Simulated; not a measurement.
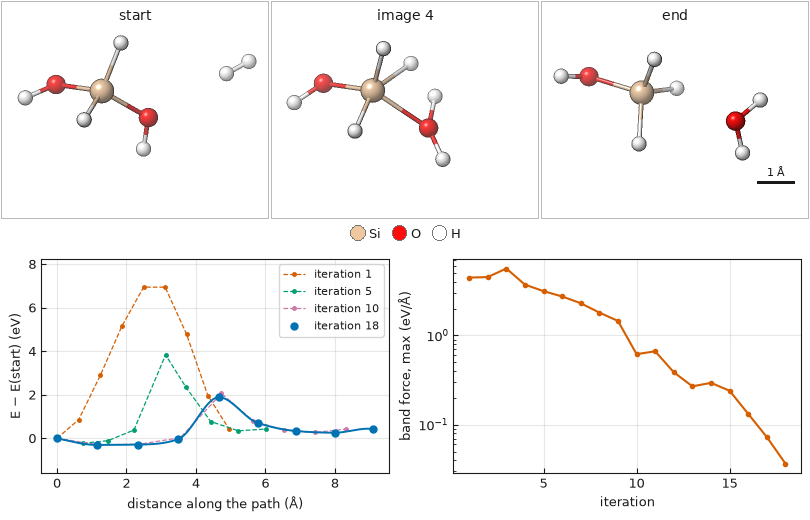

NEB run on SiH₆O₂, made up of SiH$_{4}$O$_{2}$ and H₂. Images are numbered from 0 (start) to 8 (end). The plot follows the band through its iterations. The picture is a ball-and-stick view, seen at a tilt.

Level of theory: RKS CAM-B3LYP-D4/6-31G. Run with 7 movable images; climbing image.

**Judge this run.**

The run is converged, with reservations. The band converged in 18 iterations. The largest component of the band force went from 4.4 to 0.037 eV/Å. The climbing image converged on the top of the path. The largest force component is 2.21 eV/Å at the start and 1.64 eV/Å at the end; unless such forces sit on atoms held in place, that end is no minimum, and the barrier measured from it can be far off. The first iteration put the highest image at 6.94 eV. Relative to the start the highest point is image 4 at +1.89 eV and the end lies at +0.43 eV, but the profile dips to +0.26 eV at image 7 on the way, so an end point isn't at the bottom of its valley along this path.

Limits of the set-up: the start holds two separate molecules, 2.6 Å apart at their closest, whose relative position is a soft coordinate; the basis has no polarisation functions, which atoms past neon need.

The run took about 4 core-minutes on a shared host.
